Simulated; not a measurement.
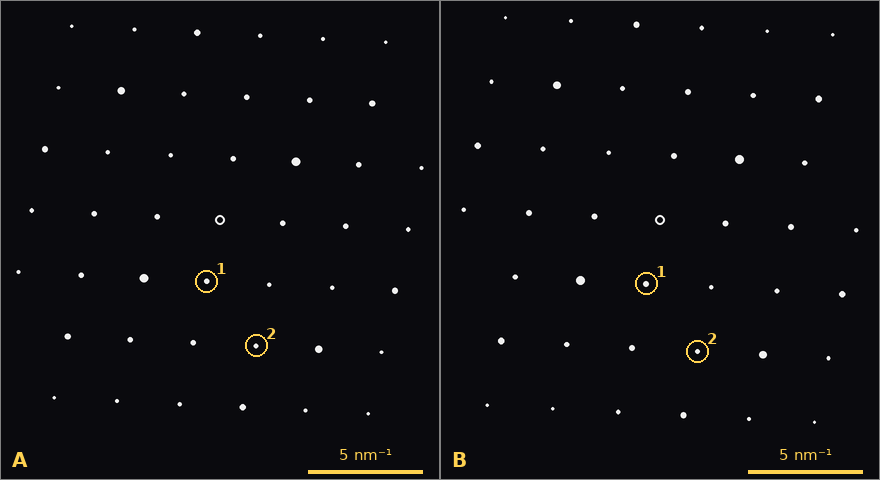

Kinematic electron diffraction patterns (120 kV, B = 0.5 Å², same scale) along [001] of the run's own cell, for the start and the end of one relaxation of AgB2Ru2 with DFT, PAW plane waves, pbe. k mesh 7×7×7. The start is a generated model structure, and the relaxation ends in the nearest stationary point of its symmetry, not necessarily the ground state. Spot 1 is 0 -1 0 and spot 2 is 1 -2 0 in both.

Start structure:

```
Ag Ru B
1.0
     0.00000    3.77022    0.00000
     3.77022    0.00000    0.00000
     1.88511    1.88511   -4.29454
Ag Ru B
1 2 2
Direct
  0.00000 0.00000 0.00000
  0.75000 0.25000 0.50000
  0.25000 0.75000 0.50000
  0.27800 0.27800 0.44400
  0.72200 0.72200 0.55600
```

Q: Which pattern belongs to the start structure, and which to the relaxed one?

A: B is the start: its cell gives d(1) = 3.452 Å, d(2) = 1.655 Å and an angle of 28.2°. A is the relaxed structure, with d(1) = 3.597 Å (+4.2 %), d(2) = 1.726 Å (+4.3 %) and 28.2°.

Q: Name reflections whose intensity changes strongly on relaxation.

A: 0 1 0 goes from 21 to 12 % of the strongest spot.

Q: Summarise the relaxation behind the change.

A: The volume changed by +12.7 % to 13.76 Å³ an atom; with the mean shift removed, the atoms moved by up to 0.43 Å relative to the cell; the space group stayed I4/mmm (No. 139); the free energy fell by 620 meV an atom. Relaxed cell: a = 3.933 Å, b = 3.933 Å, c = 5.245 Å, α = 67.98°, β = 67.98°, γ = 90.00°.

Cost: the run behind this (5 atoms in its input) needed 75 s (wall time) on 2 threads (processor not recorded). Command: `dft run input.yaml --threads 2 --pin off --max-ram 2560MiB --backend cpu --events-out ev --progress --plain --runs-dir out`. The program was a development build.
